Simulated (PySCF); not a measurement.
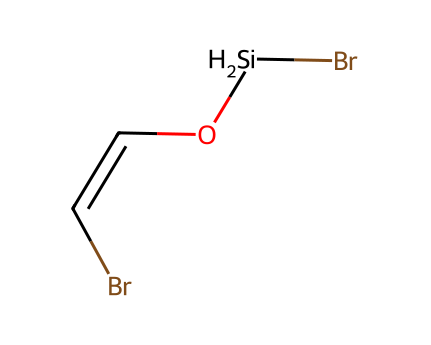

Figure drawn from computed geometries.

A structural formula.

> Write the SMILES.

Br/C=C\O[SiH2]Br

> What is the molecular formula?

C2H4Br2OSi.

> An optimisation with GFN2-xTB gave a structure of which point group?

Cs. Other conformers may differ.

Time and hardware: the TDDFT wB97X-D/def2-SVPD run behind this (10 atoms in its input) needed 83 s of wall time on one thread of Arm Neoverse N1, with a peak memory of 0.86 GiB. The host was shared with other jobs, which can slow a run.
